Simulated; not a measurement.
# Run report: Nb, single-point calculation

The run: single-point calculation of Nb (Pm-3m, 1 atom in the cell). Method and program: DFT, PBEsol, all-electron LAPW.

The run did not end well. Figures and captions count atoms from 1; the log counts them from 0 in places.

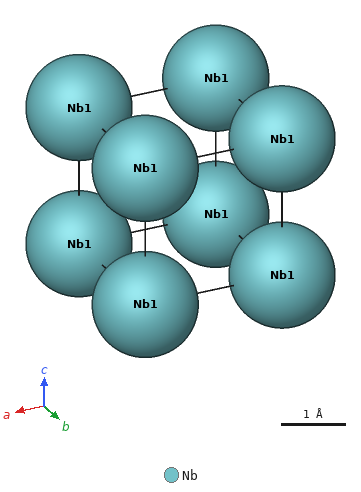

**Figure 1.** The structure as given in the input (spheres-only view of the cell of the calculation, seen at an oblique angle; atoms are numbered from 1 in the order of the input). An atom can appear more than once, as a periodic image.

The input:
```yaml
crystal:
  lattice:
    - [2.3823255814, 0.0, 0.0]
    - [0.0, 2.3823255814, 0.0]
    - [0.0, 0.0, 2.3823255814]
  atoms:
    - { symbol: Nb, position: [0.0, 0.0, 0.0] }
  symmetry: { detect: false }
kpoints:
  mp_grid: { grid: [14, 14, 14] }
scf:
  occupations: { method: fermi_dirac, width: 0.1 }
  mixing: { algorithm: anderson, beta: 0.9 }
hamiltonian:
  xc: pbesol
  pseudopotentials: { kind: all_electron, lapw: { basis_error: 0.001 } }
output:
  forces: true
  stress: true
  eigenvalues: true
  populations: true
```

Command:
```bash
dft run input.yaml --threads 1 --pin off --max-ram 2048MiB --backend cpu --events-out ev --progress --plain --runs-dir out
```

Output:
```
Nb: projections on atomic orbitals take those of the free atom 1s2 2s2 2p6 3s2 3p6 3d10 4s2 4p6 4d4 5s1, of charge +0.00 (hamiltonian.pseudopotentials.projection_atoms)
LAPW: plane waves up to 9.140 Å⁻¹, error target 1.0e-3 eV per atom; small_component_spin mean_spin; Nb in spheres of 1.191 Å, 31 of its electrons in bands, Dirac shells [] (how accurate: hamiltonian.pseudopotentials.lapw.basis_error, Limitations)
Engine: dft, aarch64-unknown-linux-gnu
Pseudopotentials: kind: all_electron
Pseudopotential: Nb, LAPW, valence charge 31, lapw/all_electron/scalar/gaussian/Nb, Koelling and Harmon's equation, gaussian nucleus
Functional definition: PBEsol
  exchange = pbesol_x
  correlation = pbesol_c
Crystal: 1 atoms, lattice volume = 13.521 Å³
Basis set: ecut = 318.2733316838484 eV, 179 PW (Γ), exchange–correlation at level 2
Bands: 20, of which v1, the nominal top of the filled ones, is band 16 counted from 1 (15 counted from 0)
Symmetry: 1 space group operations
k-points: 1376 of 2744 (time reversal used)
Non-local potential: Nb, projectors of the file, none
Initial density: superposition of atomic densities (chi_scale 0.1, normalization cell)
Initial wavefunctions: plane waves of lowest kinetic energy (no species holds an atomic orbital)
Functional: x = pbesol(κ = 0.804, μ = 0.12345679012345678), c = pbesol(β = 0.046)
iter 1 solved again at ethr=4.21e-4 eV; its pass at ethr=1.00e-1 eV (dr2=1.30e-1 eV) is discarded
SCF iter   1: F=—  HF=-103886.675349 eV  |F-HF|=—  |Δ(HF+E_count)|=         —  Δρ=4.18e-2  dr2=1.31e-1  ethr=4.21e-4  ⟨swp⟩=2.6  Hψ=180098  notcnv=0
preconditioner: auto → none  [metal: Δε(μ)=0.006 eV  Ē_g=24.842 eV  σ=0.100 eV  W_gap=0.01  n_scr=6 (ndim 8)  ℏωp=33.5 eV  f_vac=0.000  D(μ)=0.73/eV (n_scr^D=6)  sad-step TF]
iter 2 solved again at ethr=1.81e-5 eV; its pass at ethr=4.21e-4 eV (dr2=5.61e-3 eV) is discarded
SCF iter   2: F=—  HF=-103886.546903 eV  |F-HF|=—  |Δ(HF+E_count)|=   1.28e-1  Δρ=9.65e-3  dr2=5.62e-3  ethr=1.81e-5  ⟨swp⟩=2.0  Hψ=140522  notcnv=0  κ⁻¹=1.0e0(r=1)
SCF iter   3: F=—  HF=-103886.529976 eV  |F-HF|=—  |Δ(HF+E_count)|=   1.69e-2  Δρ=1.73e-3  dr2=1.64e-4  ethr=1.81e-5  ⟨swp⟩=2.8  Hψ=81432  notcnv=0  κ⁻¹=1.2e-1(r=2)
SCF iter   4: F=—  HF=-103886.529386 eV  |F-HF|=—  |Δ(HF+E_count)|=         —  Δρ=1.99e-4  dr2=2.22e-6  ethr=5.28e-7  ⟨swp⟩=2.0  Hψ=79689  notcnv=0  κ⁻¹=1.2e-1(r=2)
the basis was enlarged: its passes take 135.1 KiB over the memory plan, 1 of 1 planned eigensolver slots
SCF iter   5: F=—  HF=-103886.529293 eV  |F-HF|=—  |Δ(HF+E_count)|=   9.31e-5  Δρ=2.83e-5  dr2=4.56e-8  ethr=7.17e-9  ⟨swp⟩=3.0  Hψ=83582  notcnv=0  κ⁻¹=1.9e-4(r=3)
```

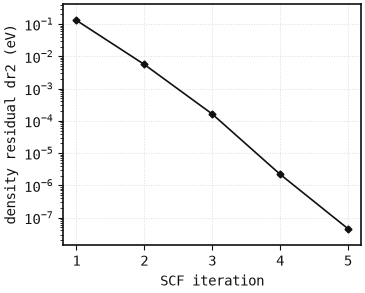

**Figure 2.** Convergence of the self-consistent field: density residual dr2 against the SCF iteration. The run ended after 5 iterations.

Outcome:

- outcome: stopped at the time limit
- space group (tolerance 0.01 Å): Pm-3m (221)
- hardware: 1 thread of Arm Neoverse V2, 24 GiB of memory available, shared host
- wall time: 2.2 min
- peak memory: 1.1 GiB

Settings chosen away from the usual ones: scf.mixing.algorithm = "anderson", scf.mixing.beta = 0.9, crystal.symmetry = {"detect": false}. The run was cut off by its time limit, so the output is incomplete.
